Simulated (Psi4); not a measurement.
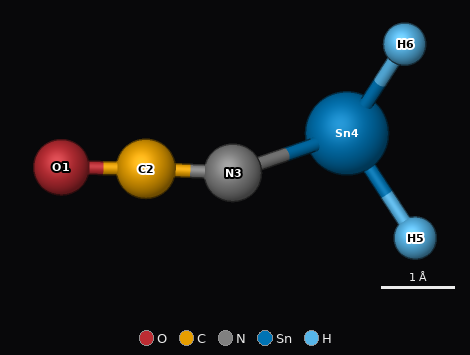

Fig. 1: The structure as given in the input (ball-and-stick view, seen at a tilt; atoms are numbered from 1 in the order of the input). Sticks mark near contacts. Bond lengths as drawn: C–N 1.20 Å, C–O 1.17 Å, H–Sn 1.72 Å and N–Sn 2.03 Å.

## CH$_{2}$NOSn: single-point calculation

System: CH$_{2}$NOSn, multiplicity 2, SMILES O=C=[N][SnH2].
Method: SCAN/def2-TZVP, UKS, core potentials def2 (Psi4 1.11).

The geometry comes from this level: PBE0-D4/def2-TZVP.

Input file (input.dat):
```
memory 1600 MB

molecule {
  0 2
  O      1.570300    -2.129800     1.227400
  C      1.069400    -1.201300     0.724700
  N      0.608600    -0.217300     0.215700
  Sn    -1.068500     0.526400    -0.649600
  H     -0.474600     1.299100    -2.067100
  H     -1.663100     1.659000     0.502600
  symmetry c1
}

set {
  reference            uks
  puream               true
  scf_type             df
  dft_radial_points    99
  dft_spherical_points 590
  d_convergence        0.0001
  e_convergence        0.0001
  maxiter              100
}

e, wfn = energy("scan/def2-TZVP", return_wfn=True)
```

Hardware: 1 thread of Intel Xeon (Sapphire Rapids), 16 GiB of memory available, shared host.

Run as:
```bash
psi4 input.dat output.dat -n 1
```

The program's output:
```
Psi4 1.11 release

   => Loading Basis Set <=

    Name: DEF2-TZVP
    Role: ORBITAL
    Keyword: BASIS

    !!!  WARNING: ECP capability is in beta. Please check occupations closely.  !!!

         ---------------------------------------------------------
                                   SCF
                              UKS Reference
                        1 Threads,   1525 MiB Core
         ---------------------------------------------------------

  ==> Geometry <==

    Molecular point group: c1
    Full point group: C1

    Geometry (in Angstrom), charge = 0, multiplicity = 2:

       Center              X                  Y                   Z               Mass
    ------------   -----------------  -----------------  -----------------  -----------------
         O            2.081526032725    -2.218707386862     1.520942046220    15.994914619570
         C            1.580626032725    -1.290207386862     1.018242046220    12.000000000000
         N            1.119826032725    -0.306207386862     0.509242046220    14.003074004430
         SN          -0.557273967275     0.437492613138    -0.356057953780   119.902201630000
         H            0.036626032725     1.210192613138    -1.773557953780     1.007825032230
         H           -1.151873967275     1.570092613138     0.796142046220     1.007825032230

  Running in c1 symmetry.

  Rotational constants: A =      1.63994  B =      0.04844  C =      0.04809 [cm^-1]
  Rotational constants: A =  49164.04157  B =   1452.15215  C =   1441.57987 [MHz]
  Nuclear repulsion =  157.383906890994950

  Charge       = 0
  Multiplicity = 2
  Electrons    = 45
  Nalpha       = 23
  Nbeta        = 22

  ==> Algorithm <==

  SCF Algorithm Type is DF.
  DIIS enabled.
  MOM disabled.
  Fractional occupation disabled.
  Guess Type is SAD.
  Energy threshold   = 1.00e-04
  Density threshold  = 1.00e-04
  Integral threshold = 1.00e-12

  ==> Primary Basis <==

  Basis Set: DEF2-TZVP
    Blend: DEF2-TZVP
    Number of shells: 57
    Number of basis functions: 155
    Number of Cartesian functions: 179
    Spherical Harmonics?: true
    Max angular momentum: 3

  Core potential: DEF2-TZVP
    Number of shells: 4
    Number of ECP primitives: 18
    Number of ECP core electrons: 28
    Max angular momentum: 3

  ==> DFT Potential <==

   => LibXC <=

    Version 7.1.2

   => Composite Functional: SCAN <=

    Deriv               =              1
    GGA                 =           TRUE
    Meta                =           TRUE

    Exchange Hybrid     =          FALSE
    MP2 Hybrid          =          FALSE

   => Exchange Functionals <=

    1.0000   XC_MGGA_X_SCAN

   => Correlation Functionals <=

    1.0000   XC_MGGA_C_SCAN

   => LibXC Density Thresholds  <==

    XC_MGGA_C_SCAN:  1.00E-15
    XC_MGGA_X_SCAN:  1.00E-15

   => Molecular Quadrature <=

    Radial Scheme          =       TREUTLER
    Pruning Scheme         =           NONE
    Nuclear Scheme         =       TREUTLER

    Blocking Scheme        =         OCTREE
    BS radius alpha        =              1
    Pruning alpha          =              1
    Radial Points          =             99
    Spherical Points       =            590
    Total Points           =         336750
    Total Blocks           =           2486
    Max Points             =            256
    Max Functions          =            146
    Weights Tolerance      =       1.00E-15

   => Loading Basis Set <=

    Name: (DEF2-TZVP AUX)
    Role: JKFIT
    Keyword: DF_BASIS_SCF

  ==> Integral Setup <==

  DFHelper Memory: AOs need 0.090 GiB; user supplied 0.090 GiB.
  SCF_SUBTYPE=INCORE selected. In-core MEM_DF algorithm will be used.
  Using in-core AOs.

  ==> MemDFJK: Density-Fitted J/K Matrices <==

    J tasked:                   Yes
    K tasked:                    No
    wK tasked:                   No
    Memory [MiB]:                91
    Algorithm:                 Core
    Schwarz Cutoff:           1E-12
    Mask sparsity (%):       5.4776
    Fitting Condition:        1E-10

   => Auxiliary Basis Set <=

  Basis Set: (DEF2-TZVP AUX)
    Blend: DEF2-UNIVERSAL-JKFIT
    Number of shells: 133
    Number of basis functions: 483
    Number of Cartesian functions: 624
    Spherical Harmonics?: true
    Max angular momentum: 5

  Cached 33.3% of DFT collocation blocks in 0.868 [GiB].

  Minimum eigenvalue in the overlap matrix is 1.8441468815E-04.
  Reciprocal condition number of the overlap matrix is 3.0486702942E-05.
    Using symmetric orthogonalization.

  ==> Pre-Iterations <==

  SCF Guess: Superposition of Atomic Densities via on-the-fly atomic UHF (no occupation information).

 WARNING: Atomic UHF is not converging! Try casting from a smaller basis or call Rob at CCMST.
   -------------------------
    Irrep   Nso     Nmo
   -------------------------
     A        155     155
   -------------------------
    Total     155     155
   -------------------------

  ==> Iterations <==

                           Total Energy        Delta E     RMS |[F,P]|

   @DF-UKS iter SAD:  -382.14455421438652   -3.82145e+02   0.00000e+00
   @DF-UKS iter   1:  -383.13498253841817   -9.90428e-01   7.13632e-03 DIIS/ADIIS
   @DF-UKS iter   2:  -381.67112285641684    1.46386e+00   1.18990e-02 DIIS/ADIIS
   @DF-UKS iter   3:  -383.45723093621706   -1.78611e+00   4.25507e-03 DIIS/ADIIS
   @DF-UKS iter   4:  -383.60372583719914   -1.46495e-01   1.81746e-03 DIIS/ADIIS
   @DF-UKS iter   5:  -383.62279906216622   -1.90732e-02   1.10193e-03 DIIS/ADIIS
   @DF-UKS iter   6:  -383.63367259450126   -1.08735e-02   1.21374e-04 DIIS/ADIIS
   @DF-UKS iter   7:  -383.63379320809679   -1.20614e-04   4.17400e-05 DIIS
   @DF-UKS iter   8:  -383.63380974368170   -1.65356e-05   1.21226e-05 DIIS
  Energy and wave function converged.

  ==> Post-Iterations <==

   Electrons on quadrature grid:
      Nalpha   =   23.0000001240 ; deviation = 1.240e-07
      Nbeta    =   22.0000000925 ; deviation = 9.247e-08
      Ntotal   =   45.0000002165 ; deviation = 2.165e-07

   @Spin Contamination Metric:   2.960250743E-03
   @S^2 Expected:                7.500000000E-01
   @S^2 Observed:                7.529602507E-01
   @S   Expected:                5.000000000E-01
   @S   Observed:                5.000000000E-01

    Orbital Energies [Eh]
    ---------------------

    Alpha Occupied:

       1A    -18.980718     2A    -14.167274     3A    -10.152906
       4A     -5.076938     5A     -3.412607     6A     -3.409521
       7A     -3.406682     8A     -1.063434     9A     -0.997368
      10A     -0.990846    11A     -0.990496    12A     -0.986484
      13A     -0.986040    14A     -0.886782    15A     -0.542565
      16A     -0.464369    17A     -0.422870    18A     -0.419371
      19A     -0.402961    20A     -0.336068    21A     -0.293272
      22A     -0.266459    23A     -0.217967

    Alpha Virtual:

      24A     -0.045685    25A     -0.010296    26A      0.001310
      27A      0.027269    28A      0.050377    29A      0.085249
      30A      0.099926    31A      0.101403    32A      0.114853
      33A      0.158894    34A      0.168335    35A      0.176012
      36A      0.208188    37A      0.236719    38A      0.260456
      39A      0.301318    40A      0.305761    41A      0.340075
      42A      0.357333    43A      0.385404    44A      0.394261
      45A      0.459790    46A      0.473181    47A      0.501148
      48A      0.559275    49A      0.576583    50A      0.585183
      51A      0.608659    52A      0.635752    53A      0.639776
      54A      0.671508    55A      0.678576    56A      0.690935
      57A      0.701879    58A      0.730367    59A      0.774496
      60A      0.855161    61A      0.865103    62A      0.883774
      63A      0.926394    64A      0.961281    65A      0.986695
      66A      1.013478    67A      1.031179    68A      1.062641
      69A      1.076127    70A      1.113421    71A      1.138491
      72A      1.205952    73A      1.286155    74A      1.290012
      75A      1.393660    76A      1.425076    77A      1.491937
      78A      1.500564    79A      1.599716    80A      1.607032
      81A      1.620653    82A      1.687595    83A      1.699639
      84A      1.708645    85A      1.736298    86A      1.748608
      87A      1.859153    88A      2.029708    89A      2.034132
      90A      2.071289    91A      2.157662    92A      2.180401
      93A      2.242555    94A      2.294086    95A      2.314470
      96A      2.354929    97A      2.361327    98A      2.395861
      99A      2.419306   100A      2.471579   101A      2.480099
     102A      2.556784   103A      2.653734   104A      2.655313
     105A      2.659931   106A      2.739933   107A      2.768580
     108A      2.875849   109A      2.901497   110A      2.925196
     111A      2.933234   112A      2.962387   113A      2.971917
     114A      3.081455   115A      3.184863   116A      3.240893
     117A      3.377976   118A      3.563205   119A      3.606673
     120A      3.723801   121A      3.804498   122A      4.054315
     123A      4.061718   124A      4.454987   125A      4.522193
     126A      4.550135   127A      4.702035   128A      4.719293
     129A      4.761444   130A      5.136202   131A      5.197837
     132A      5.258395   133A      5.258411   134A      5.526065
     135A      5.611178   136A      5.619557   137A      5.779926
     138A      5.782834   139A      5.920972   140A      6.390497
     141A      6.392165   142A      6.715646   143A      6.739302
     144A      6.988667   145A      6.991278   146A      7.237785
     147A      7.407600   148A     23.844812   149A     32.362831
     150A     36.389543   151A     36.846663   152A     36.907782
     153A     37.097843   154A     44.177313   155A    113.606776

    Beta Occupied:

       1A    -18.979372     2A    -14.165683     3A    -10.152749
       4A     -5.075489     5A     -3.410324     6A     -3.408767
       7A     -3.406477     8A     -1.061890     9A     -0.994554
      10A     -0.987013    11A     -0.985629    12A     -0.982992
      13A     -0.982663    14A     -0.882567    15A     -0.531948
      16A     -0.461529    17A     -0.418830    18A     -0.417389
      19A     -0.392598    20A     -0.322616    21A     -0.281876
      22A     -0.263553

    Beta Virtual:

      23A     -0.158205    24A     -0.029166    25A      0.004641
      26A      0.022364    27A      0.032726    28A      0.060127
      29A      0.089632    30A      0.106232    31A      0.117874
      32A      0.130463    33A      0.170438    34A      0.177600
      35A      0.198716    36A      0.218918    37A      0.244029
      38A      0.265436    39A      0.308494    40A      0.322036
      41A      0.351171    42A      0.370667    43A      0.398565
      44A      0.402830    45A      0.466524    46A      0.478035
      47A      0.506100    48A      0.565598    49A      0.581850
      50A      0.590080    51A      0.610994    52A      0.644393
      53A      0.663670    54A      0.685537    55A      0.691384
      56A      0.700898    57A      0.708197    58A      0.742924
      59A      0.786014    60A      0.863183    61A      0.870346
      62A      0.894709    63A      0.940176    64A      0.971588
      65A      0.999414    66A      1.021511    67A      1.036982
      68A      1.076366    69A      1.091240    70A      1.125326
      71A      1.154129    72A      1.214828    73A      1.294428
      74A      1.295255    75A      1.396564    76A      1.428209
      77A      1.495694    78A      1.502838    79A      1.603500
      80A      1.612183    81A      1.641285    82A      1.704889
      83A      1.721195    84A      1.729384    85A      1.741180
      86A      1.759903    87A      1.865705    88A      2.031831
      89A      2.039309    90A      2.084196    91A      2.170623
      92A      2.202620    93A      2.253358    94A      2.299699
      95A      2.320176    96A      2.359581    97A      2.366058
      98A      2.402904    99A      2.423637   100A      2.478992
     101A      2.484201   102A      2.560832   103A      2.655998
     104A      2.656719   105A      2.672164   106A      2.755812
     107A      2.791365   108A      2.888156   109A      2.907347
     110A      2.927601   111A      2.938459   112A      2.963306
     113A      2.972464   114A      3.082573   115A      3.186173
     116A      3.246355   117A      3.377903   118A      3.569302
     119A      3.610669   120A      3.725814   121A      3.810327
     122A      4.062660   123A      4.070144   124A      4.456089
     125A      4.526909   126A      4.554245   127A      4.709461
     128A      4.728241   129A      4.763189   130A      5.136113
     131A      5.206940   132A      5.264541   133A      5.264579
     134A      5.525737   135A      5.616901   136A      5.622759
     137A      5.784126   138A      5.787214   139A      5.923064
     140A      6.396837   141A      6.398674   142A      6.716776
     143A      6.744471   144A      6.988843   145A      6.997227
     146A      7.239786   147A      7.408679   148A     23.844753
     149A     32.362281   150A     36.388191   151A     36.841196
     152A     36.906660   153A     37.095815   154A     44.177242
     155A    113.606669

    Final Occupation by Irrep:
              A
    DOCC [    22 ]
    SOCC [     1 ]
    NA   [    23 ]
    NB   [    22 ]

  @DF-UKS Final Energy:  -383.63380974368170

   => Energetics <=

    Nuclear Repulsion Energy =            157.3839068909949503
    One-Electron Energy =                -919.2505843106657721
    Two-Electron Energy =                 417.9579158061460475
    DFT Exchange-Correlation Energy =     -39.7250481301569067
    Empirical Dispersion Energy =           0.0000000000000000
    VV10 Nonlocal Energy =                  0.0000000000000000
    Total Energy =                       -383.6338097436816952

  UHF NO Occupations:
  HONO-2 :   21  A 1.9997174
  HONO-1 :   22  A 1.9991750
  HONO-0 :   23  A 1.0000000
  LUNO+0 :   24  A 0.0008250
  LUNO+1 :   25  A 0.0002826
  LUNO+2 :   26  A 0.0001453
  LUNO+3 :   27  A 0.0000873

Computation Completed

Properties will be evaluated at   0.000000,   0.000000,   0.000000 [a0]

Properties computed using the SCF density matrix

 Multipole Moments:

 ------------------------------------------------------------------------------------
     Multipole            Electronic (a.u.)      Nuclear  (a.u.)        Total (a.u.)
 ------------------------------------------------------------------------------------

 L = 1.  Multiply by 2.5417464519 to convert [e a0] to [Debye]
 Dipole X            :        -39.9016952           38.9273594           -0.9743358
 Dipole Y            :         29.3546472          -28.7790784            0.5755689
 Dipole Z            :        -25.1963906           24.6250062           -0.5713844
 Magnitude           :                                                    1.2677105

 ------------------------------------------------------------------------------------

	total time  =         46 seconds =       0.77 minutes

    Psi4 run time: 0:00:46.14
```

Results in brief:

| quantity | value |
| --- | --- |
| outcome | converged |
| total energy | −383.633810 hartree |
| basis functions | 155 |
| ⟨S²⟩ | 0.753 |
| dipole moment | 3.22 D |
| wall time | 48 s |
| peak memory | 1.2 GiB |
